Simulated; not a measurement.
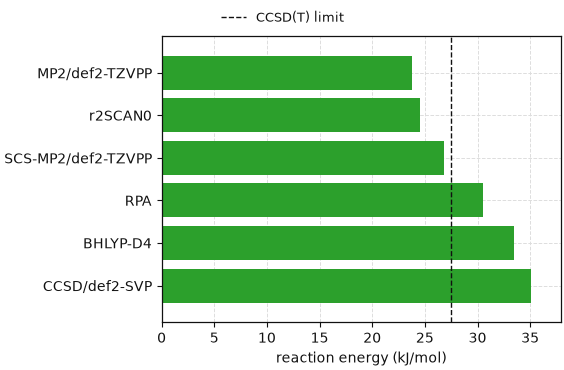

Electronic reaction energy of BSiNH₆O₂ (NB(O)O[SiH3]) + HCl (Cl) → BNH₃OCl (NB(O)Cl) + SiH₄O (O[SiH3]) (SMILES in brackets) at several levels (functionals in def2-TZVPP unless a basis is named), isolated molecules at PBE0-D4 triple-zeta geometries, minima by their frequencies, no zero-point or thermal terms. The line is frozen-core CCSD(T) at the basis limit (MP2 extrapolated from triple and quadruple zeta, plus CCSD(T) less MP2 in a smaller set). RPA holds a correlation term that converges slowly with the basis, so part of the distance to the limit is basis error. No dispersion term is added to r2SCAN0. The distance of MP2/def2-TZVPP, SCS-MP2/def2-TZVPP and CCSD/def2-SVP to the limit includes basis error.

Which level comes closest to the line (CCSD(T) limit), and which misses most?

Answer. Closest SCS-MP2/def2-TZVPP (26.8 kJ/mol), against 27.5 kJ/mol; farthest CCSD/def2-SVP (35.1 kJ/mol).

Give the values.

Answer.
```
             level  kJ/mol  less CCSD(T) limit
    MP2/def2-TZVPP    23.8                −3.7
           r2SCAN0    24.5                −3.0
SCS-MP2/def2-TZVPP    26.8                −0.6
               RPA    30.5                 3.0
          BHLYP-D4    33.5                 6.0
     CCSD/def2-SVP    35.1                 7.6
     CCSD(T) limit    27.5                 0.0
```

Known limits of this run: one conformer of each flexible molecule.
